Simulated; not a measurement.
## Run report: SiN2H4F, geometry relaxation

SiN2H4F, multiplicity 2, computed with HF/STO-3G, UHF.

The geometry comes from this level: PBE0-D4/def2-TZVP. Figures and captions count atoms from 1; the log counts them from 0 in places.

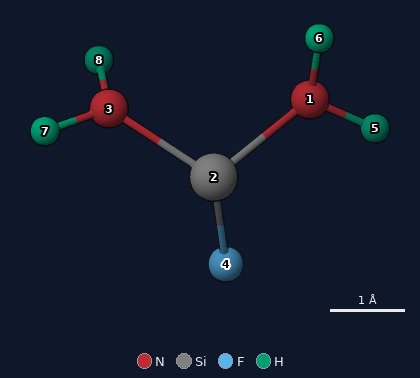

*The structure as given in the input (ball-and-stick view, seen at a tilt; atoms are numbered from 1 in the order of the input).*

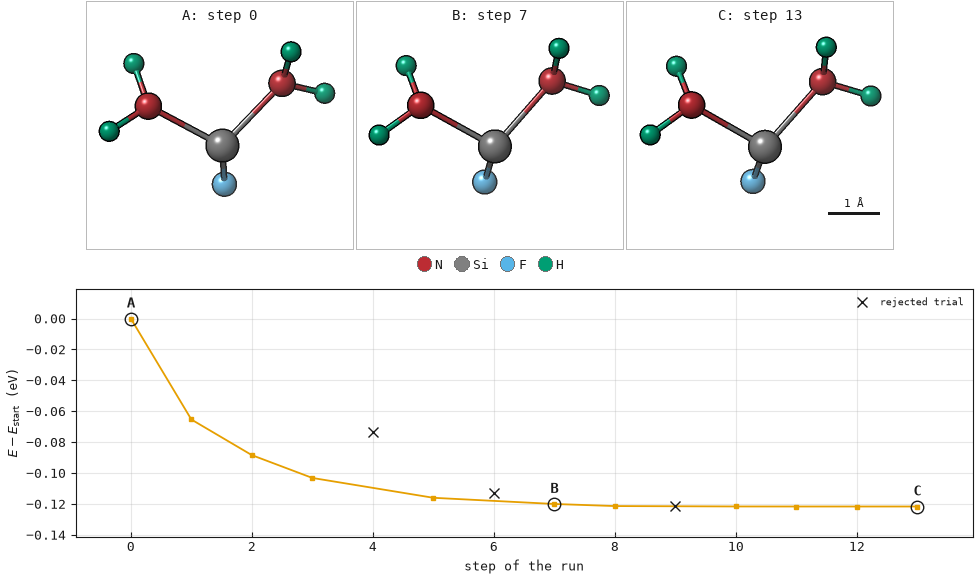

*Frames of the relaxation (ball-and-stick view, seen at a tilt) above the curves, on which the letters mark them (the first geometry is step 0 here and step 1 in the log).*

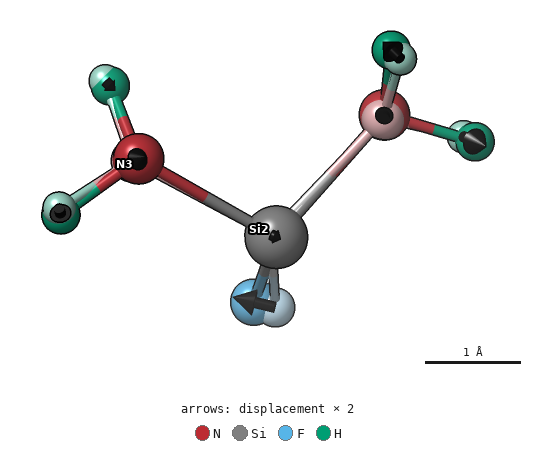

*Start (faint) and end (solid) with the displacements as black arrows, magnified 2 times (ball-and-stick view, seen at a tilt). The two geometries are laid on each other by the best rigid fit.*

The largest moves after the best rigid fit, 0.23 Å, are those of F4 and H5. Largest moves by element: F 0.23 Å, H 0.23 Å, N 0.14 Å, Si 0.06 Å. Distances before and after: Si2–N3 1.701 → 1.740 Å, N1–Si2 1.712 → 1.742 Å, N1–H5 1.008 → 1.023 Å, Si2–F4 1.611 → 1.622 Å. Among the angles that change: N3–Si2–F4 115.9° → 109.4°, Si2–N3–H8 121.3° → 115.5°, Si2–N3–H7 121.7° → 116.0°. Over 13 geometry steps the energy falls by 0.122 eV. The largest force component goes from 0.97 to 0.00056 eV/Å. The line search rejected the trial steps at points 4, 6, 9 (counted from 0) and went back. (Atoms are counted from 1 in the order of the input.)

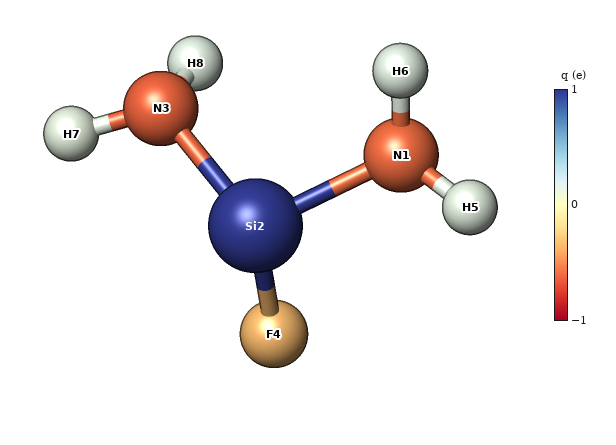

*Mulliken charges, as the colour of each atom (ball-and-stick view, seen at a tilt; atoms are numbered from 1 in the order of the input).*

By element: N −0.61 to −0.59, Si +0.97, F −0.33 and H +0.13 to +0.15 e.

The input that produced these results follows, with the program's output.

## The input
```yaml
basis:
  gaussian:
    orbitals: STO-3G
crystal:
  periodic: [false, false, false]
  atoms:
    - {symbol: "N", position_ang: [-0.814900, 1.031500, -0.359900]}
    - {symbol: Si, position_ang: [0.517200, -0.020700, -0.581300]}
    - {symbol: N, position_ang: [0.780300, -0.793300, 0.910700]}
    - {symbol: F, position_ang: [0.045300, -0.971200, -1.794000]}
    - {symbol: H, position_ang: [-1.331700, 1.348900, -1.165000]}
    - {symbol: H, position_ang: [-0.763800, 1.744700, 0.350200]}
    - {symbol: H, position_ang: [1.648600, -1.254800, 1.120500]}
    - {symbol: H, position_ang: [0.011100, -1.142300, 1.463200]}
magnetization:
  spin_polarized: true
  initial_magnetization: 1
relax:
  f_tol: 0.002
hamiltonian:
  xc: hf
output: {orbitals: {seedname: orbitals}}
```

Launched with:
```bash
dft run input.yaml --threads 1 --pin off --max-ram 3480MiB --events-out events.jsonl --progress --plain --runs-dir runs
```

## Output
```
The last accepted step is kept in runs//last_step.txt (removed where the run ends without a failure and the disk answers)
Functional definition: HF
  name "HF"
  exchange = exact_x
  correlation = 0
395 factors; integrals over basis functions are off by at most 1.1e-5 eV
mean field evaluation 1: about -13425.0851 eV, gradient 1.6e1 eV
mean field evaluation 2: about -13425.1726 eV, gradient 1.6e1 eV
mean field evaluation 4: about -13427.2699 eV, gradient 1.3e0 eV
mean field evaluation 8: about -13427.3106 eV, gradient 2.5e-4 eV
mean field -13427.30918008 eV, -493.4445110107 hartree, gradient 4.7e-5 eV, S^2 0.754586; 0 other end points of the search recorded, 0 dependent functions left out
the calculation of the forces begins
reference -13427.30918008 eV, -493.4445110107 hartree; 21, 20 occupied and 7, 8 virtual orbitals, 395 factors
relax step   1: F+E_penalty+E_count = -13427.30918008 eV  Δ(F+E_penalty+E_count) = +0.000e0 eV  max|allowed force component| = 9.731e-1 eV/Å  Δτ_max = 0.0000 Å  (33 SCF iters, accepted)
these checks for a lower state are left out or cut short: starts, cluster_reference, orbital_swaps, neighbouring_geometries, increment
395 factors; integrals over basis functions are off by at most 1.1e-5 eV
mean field evaluation 16: about -13427.3745 eV, gradient 1.3e-4 eV
mean field -13427.37448911 eV, -493.4469110733 hartree, gradient 2.4e-5 eV, S^2 0.755441; 0 other end points of the search recorded, 0 dependent functions left out
[... from here on the field's lines of each further geometry are left out, up to the last ...]
relax step   2: F+E_penalty+E_count = -13427.37448911 eV  Δ(F+E_penalty+E_count) = -6.531e-2 eV  max|allowed force component| = 2.245e-1 eV/Å  Δτ_max = 0.0580 Å  (35 SCF iters, accepted)
relax step   3: F+E_penalty+E_count = -13427.39754609 eV  Δ(F+E_penalty+E_count) = -2.306e-2 eV  max|allowed force component| = 2.582e-1 eV/Å  Δτ_max = 0.0542 Å  (36 SCF iters, accepted)
relax step   4: F+E_penalty+E_count = -13427.41231611 eV  Δ(F+E_penalty+E_count) = -1.477e-2 eV  max|allowed force component| = 3.467e-1 eV/Å  Δτ_max = 0.0550 Å  (36 SCF iters, accepted)
relax step   5: F+E_penalty+E_count = -13427.38259041 eV  Δ(F+E_penalty+E_count) = +2.973e-2 eV  max|allowed force component| = 1.085e0 eV/Å  Δτ_max = 0.1503 Å  (31 SCF iters, rejected (line search))
relax step   6: F+E_penalty+E_count = -13427.42515687 eV  Δ(F+E_penalty+E_count) = -1.284e-2 eV  max|allowed force component| = 2.579e-1 eV/Å  Δτ_max = 0.0751 Å  (36 SCF iters, accepted)
relax step   7: F+E_penalty+E_count = -13427.42219692 eV  Δ(F+E_penalty+E_count) = +2.960e-3 eV  max|allowed force component| = 4.786e-1 eV/Å  Δτ_max = 0.0408 Å  (35 SCF iters, rejected (line search))
relax step   8: F+E_penalty+E_count = -13427.42916056 eV  Δ(F+E_penalty+E_count) = -4.004e-3 eV  max|allowed force component| = 3.140e-2 eV/Å  Δτ_max = 0.0202 Å  (28 SCF iters, accepted)
relax step   9: F+E_penalty+E_count = -13427.43050623 eV  Δ(F+E_penalty+E_count) = -1.346e-3 eV  max|allowed force component| = 4.191e-2 eV/Å  Δτ_max = 0.0489 Å  (27 SCF iters, accepted)
relax step  10: F+E_penalty+E_count = -13427.43049113 eV  Δ(F+E_penalty+E_count) = +1.510e-5 eV  max|allowed force component| = 6.546e-2 eV/Å  Δτ_max = 0.0296 Å  (27 SCF iters, rejected (line search))
relax step  11: F+E_penalty+E_count = -13427.43076831 eV  Δ(F+E_penalty+E_count) = -2.621e-4 eV  max|allowed force component| = 1.528e-2 eV/Å  Δτ_max = 0.0148 Å  (27 SCF iters, accepted)
relax step  12: F+E_penalty+E_count = -13427.43079256 eV  Δ(F+E_penalty+E_count) = -2.425e-5 eV  max|allowed force component| = 7.077e-3 eV/Å  Δτ_max = 0.0083 Å  (30 SCF iters, accepted)
relax step  13: F+E_penalty+E_count = -13427.43079609 eV  Δ(F+E_penalty+E_count) = -3.529e-6 eV  max|allowed force component| = 3.721e-3 eV/Å  Δτ_max = 0.0006 Å  (30 SCF iters, accepted)
the calculation of the forces begins
reference -13427.43079653 eV, -493.4489803332 hartree; 21, 20 occupied and 7, 8 virtual orbitals, 395 factors
relax step  14: F+E_penalty+E_count = -13427.43079653 eV  Δ(F+E_penalty+E_count) = -4.493e-7 eV  max|allowed force component| = 5.581e-4 eV/Å  Δτ_max = 0.0003 Å  (31 SCF iters, accepted)
395 factors; integrals over basis functions are off by at most 2.0e-5 eV
mean field -13427.43079653 eV, -493.4489803332 hartree, gradient 1.3e-5 eV, S^2 0.755940; 1 other end points of the search recorded, 0 dependent functions left out
the calculation of the forces begins
reference -13427.43079653 eV, -493.4489803332 hartree; 21, 20 occupied and 7, 8 virtual orbitals, 395 factors
Total energy: -13427.43079653 eV, -493.4489803332 hartree
Atom 0 at    -0.902374     0.992602    -0.381749 Å, force    -0.000079     0.000128    -0.000022 eV/Å
Atom 1 at     0.525873     0.023711    -0.618907 Å, force     0.000166    -0.000501    -0.000320 eV/Å
Atom 2 at     0.830136    -0.663505     0.950098 Å, force    -0.000375     0.000042    -0.000475 eV/Å
Atom 3 at     0.074744    -1.150651    -1.642916 Å, force     0.000110     0.000558     0.000522 eV/Å
Atom 4 at    -1.212635     1.545674    -1.184415 Å, force    -0.000060    -0.000077    -0.000026 eV/Å
Atom 5 at    -0.857951     1.628091     0.418520 Å, force     0.000123    -0.000208     0.000070 eV/Å
Atom 6 at     1.607944    -1.322795     1.006080 Å, force     0.000333    -0.000009     0.000047 eV/Å
Atom 7 at     0.026362    -1.110328     1.397690 Å, force    -0.000219     0.000066     0.000204 eV/Å
Dipole moment:     0.274680     0.245332    -0.105275 e Å
```

## Trajectory as extended XYZ (Å, eV, eV/Å), 14 frames, from step=1 to step=14
```
8
Properties=species:S:1:pos:R:3:forces:R:3 step=1 energy=-13427.30918
N    -0.8149    1.0315   -0.3599   -0.1541  -0.6660   0.3064
Si    0.5172   -0.0207   -0.5813    0.9731   0.8295  -0.4547
N     0.7803   -0.7933    0.9107   -0.4358   0.1979  -0.2497
F     0.0453   -0.9712   -1.7940   -0.2307  -0.5584  -0.0127
H    -1.3317    1.3489   -1.1650   -0.2340   0.3632  -0.3217
H    -0.7638    1.7447    0.3502   -0.0949   0.4697   0.2173
H     1.6486   -1.2548    1.1205    0.2627  -0.3500   0.1994
H     0.0111   -1.1423    1.4632   -0.0863  -0.2860   0.3157
8
Properties=species:S:1:pos:R:3:forces:R:3 step=2 energy=-13427.37449
N    -0.8161    1.0179   -0.3505   -0.1834  -0.1132   0.1225
Si    0.5602    0.0137   -0.5996    0.0521   0.2244  -0.2004
N     0.7828   -0.7725    0.9000    0.1669  -0.0510   0.1240
F     0.0466   -0.9981   -1.7548    0.0475  -0.2245  -0.0060
H    -1.3382    1.3478   -1.1576   -0.0023   0.1774  -0.0681
H    -0.7759    1.7458    0.3570   -0.0248   0.1433   0.0006
H     1.6329   -1.2834    1.1106   -0.0689  -0.0943   0.0371
H    -0.0002   -1.1284    1.4393    0.0129  -0.0622  -0.0096
8
Properties=species:S:1:pos:R:3:forces:R:3 step=3 energy=-13427.39755
N    -0.8449    1.0205   -0.3500   -0.2292   0.0532  -0.0205
Si    0.5560    0.0297   -0.5952   -0.1476  -0.0814  -0.1756
N     0.7980   -0.7618    0.9087    0.2011  -0.0519   0.2582
F     0.0590   -1.0358   -1.7179    0.0999   0.0493   0.0877
H    -1.3238    1.3910   -1.1740    0.1420  -0.0230   0.0660
H    -0.8029    1.7604    0.3509    0.0748  -0.0259  -0.0114
H     1.6345   -1.3120    1.0900   -0.1152   0.0565  -0.1069
H     0.0163   -1.1491    1.4319   -0.0258   0.0231  -0.0975
8
Properties=species:S:1:pos:R:3:forces:R:3 step=4 energy=-13427.41232
N    -0.8795    1.0108   -0.3459   -0.2555   0.2158  -0.2314
Si    0.5432    0.0401   -0.5917   -0.1266  -0.2794  -0.1996
N     0.8102   -0.7344    0.9241    0.1905  -0.0979   0.3467
F     0.0721   -1.0738   -1.6826    0.0943   0.1959   0.1170
H    -1.2912    1.4332   -1.1873    0.1441  -0.1388   0.1901
H    -0.8175    1.7539    0.3540    0.0853  -0.0790   0.0328
H     1.6293   -1.3275    1.0564   -0.1029   0.1124  -0.1347
H     0.0255   -1.1595    1.4174   -0.0292   0.0710  -0.1209
8
Properties=species:S:1:pos:R:3:forces:R:3 step=5 energy=-13427.38259 accepted=F
N    -0.9341    0.9931   -0.3898    0.7957  -0.8357   0.4554
Si    0.5224    0.0199   -0.6008   -0.1561   0.6433   0.7851
N     0.8610   -0.6699    0.9924   -0.5144   0.9431  -1.0851
F     0.0583   -1.1131   -1.6438   -0.0421  -0.5333  -0.2143
H    -1.1838    1.5356   -1.2110   -0.2025   0.4270  -0.2735
H    -0.8788    1.6315    0.4079   -0.0929   0.1800  -0.0881
H     1.6098   -1.3539    0.9766    0.2368  -0.4964   0.1852
H     0.0373   -1.1005    1.4129   -0.0246  -0.3279   0.2352
8
Properties=species:S:1:pos:R:3:forces:R:3 step=6 energy=-13427.42516
N    -0.8969    0.9960   -0.3602   -0.0861   0.1368  -0.0627
Si    0.5391    0.0387   -0.5991   -0.0906  -0.1422  -0.2128
N     0.8298   -0.6996    0.9366    0.0939  -0.0900   0.2579
F     0.0840   -1.1026   -1.6648    0.0700   0.1111   0.0685
H    -1.2520    1.4787   -1.1924    0.0477  -0.0595   0.1077
H    -0.8479    1.6939    0.3875    0.0397  -0.0705  -0.0312
H     1.6076   -1.3566    1.0142   -0.0893   0.0873  -0.0656
H     0.0284   -1.1056    1.4227    0.0147   0.0270  -0.0618
8
Properties=species:S:1:pos:R:3:forces:R:3 step=7 energy=-13427.42220 accepted=F
N    -0.9024    0.9984   -0.3589    0.1192  -0.2448   0.0791
Si    0.5245    0.0249   -0.6091    0.1330   0.1820   0.3580
N     0.8289   -0.6731    0.9675   -0.1755   0.3467  -0.4786
F     0.0991   -1.1271   -1.6659   -0.1069  -0.0648   0.0506
H    -1.2535    1.4898   -1.1801   -0.0841   0.1455  -0.1544
H    -0.8235    1.6870    0.3939    0.0003  -0.0302  -0.0292
H     1.6012   -1.3351    1.0001    0.1297  -0.2233   0.0926
H     0.0179   -1.1219    1.3969   -0.0155  -0.1112   0.0818
8
Properties=species:S:1:pos:R:3:forces:R:3 step=8 energy=-13427.42916
N    -0.9006    0.9942   -0.3628    0.0017  -0.0097   0.0017
Si    0.5355    0.0367   -0.6018   -0.0097  -0.0314  -0.0070
N     0.8328   -0.6851    0.9503   -0.0003   0.0179   0.0234
F     0.0878   -1.1090   -1.6594    0.0176  -0.0135   0.0076
H    -1.2506    1.4852   -1.1891   -0.0039   0.0167  -0.0089
H    -0.8403    1.6843    0.3892    0.0025   0.0072   0.0260
H     1.6012   -1.3544    1.0049    0.0023   0.0061  -0.0215
H     0.0263   -1.1091    1.4132   -0.0103   0.0067  -0.0215
8
Properties=species:S:1:pos:R:3:forces:R:3 step=9 energy=-13427.43051
N    -0.9032    0.9923   -0.3735    0.0203   0.0020  -0.0307
Si    0.5293    0.0289   -0.6141   -0.0330  -0.0419   0.0379
N     0.8304   -0.6692    0.9509    0.0110   0.0166  -0.0128
F     0.0776   -1.1391   -1.6460    0.0145   0.0150   0.0061
H    -1.2223    1.5250   -1.1867   -0.0190   0.0172   0.0112
H    -0.8514    1.6481    0.4100    0.0034  -0.0066  -0.0040
H     1.6066   -1.3303    1.0056    0.0003  -0.0043   0.0000
H     0.0251   -1.1131    1.3984    0.0025   0.0020  -0.0078
8
Properties=species:S:1:pos:R:3:forces:R:3 step=10 energy=-13427.43049 accepted=F
N    -0.9055    0.9944   -0.3834   -0.0138   0.0411   0.0009
Si    0.5220    0.0219   -0.6163    0.0350   0.0335  -0.0655
N     0.8312   -0.6630    0.9526   -0.0365  -0.0190   0.0128
F     0.0742   -1.1544   -1.6401   -0.0105   0.0083   0.0199
H    -1.2100    1.5519   -1.1869    0.0284  -0.0452   0.0519
H    -0.8592    1.6296    0.4181   -0.0050  -0.0260  -0.0330
H     1.6112   -1.3205    1.0056   -0.0073   0.0099  -0.0040
H     0.0282   -1.1172    1.3948    0.0099  -0.0025   0.0169
8
Properties=species:S:1:pos:R:3:forces:R:3 step=11 energy=-13427.43077
N    -0.9023    0.9927   -0.3795   -0.0074   0.0153   0.0128
Si    0.5268    0.0254   -0.6169    0.0116  -0.0085  -0.0034
N     0.8307   -0.6650    0.9509   -0.0052  -0.0060   0.0039
F     0.0766   -1.1468   -1.6438    0.0003   0.0001   0.0015
H    -1.2176    1.5389   -1.1848    0.0000  -0.0008  -0.0071
H    -0.8551    1.6353    0.4151    0.0002  -0.0098  -0.0020
H     1.6070   -1.3263    1.0060    0.0034   0.0056  -0.0065
H     0.0261   -1.1115    1.3974   -0.0027   0.0042   0.0009
8
Properties=species:S:1:pos:R:3:forces:R:3 step=12 energy=-13427.43079
N    -0.9023    0.9927   -0.3817    0.0027   0.0018  -0.0018
Si    0.5262    0.0238   -0.6188   -0.0065   0.0039  -0.0003
N     0.8303   -0.6632    0.9504   -0.0006  -0.0035  -0.0010
F     0.0748   -1.1509   -1.6424    0.0006   0.0004  -0.0001
H    -1.2131    1.5455   -1.1845    0.0038  -0.0034   0.0071
H    -0.8577    1.6283    0.4186   -0.0008  -0.0020  -0.0054
H     1.6079   -1.3229    1.0058   -0.0036   0.0019   0.0015
H     0.0260   -1.1105    1.3970    0.0045   0.0007  -0.0001
8
Properties=species:S:1:pos:R:3:forces:R:3 step=13 energy=-13427.43080
N    -0.9024    0.9926   -0.3817   -0.0023   0.0037  -0.0009
Si    0.5258    0.0237   -0.6189    0.0021  -0.0018  -0.0010
N     0.8301   -0.6634    0.9502   -0.0004  -0.0005  -0.0011
F     0.0747   -1.1508   -1.6428    0.0001   0.0012   0.0010
H    -1.2126    1.5457   -1.1845    0.0005  -0.0015   0.0022
H    -0.8579    1.6281    0.4185    0.0000  -0.0013  -0.0012
H     1.6080   -1.3227    1.0060   -0.0009   0.0004   0.0005
H     0.0263   -1.1105    1.3975    0.0009  -0.0002   0.0005
8
Properties=species:S:1:pos:R:3:forces:R:3 step=14 energy=-13427.43080
N    -0.9024    0.9926   -0.3817   -0.0001   0.0001   0.0000
Si    0.5259    0.0237   -0.6189    0.0002  -0.0005  -0.0003
N     0.8301   -0.6635    0.9501   -0.0004   0.0000  -0.0005
F     0.0747   -1.1507   -1.6429    0.0001   0.0006   0.0005
H    -1.2126    1.5457   -1.1844   -0.0001  -0.0001   0.0000
H    -0.8580    1.6281    0.4185    0.0001  -0.0002   0.0001
H     1.6079   -1.3228    1.0061    0.0003   0.0000   0.0000
H     0.0264   -1.1103    1.3977   -0.0002   0.0001   0.0002
```

## Results in brief

| quantity | value |
| --- | --- |
| outcome | converged |
| total energy | −493.448980 hartree |
| basis functions | 28 |
| largest force | 0.001 eV/Å |
| ⟨S²⟩ | 0.756 |
| SCF solution under orbital rotations | stable |
| HOMO (either spin) | −6.15 eV |
| LUMO (either spin) | 5.70 eV |
| dipole moment | 1.84 D |
| hardware | 1 thread of Arm Neoverse V1, 112 GiB of memory available, shared host |
| wall time | 12 s |
| peak memory | 0.1 GiB |
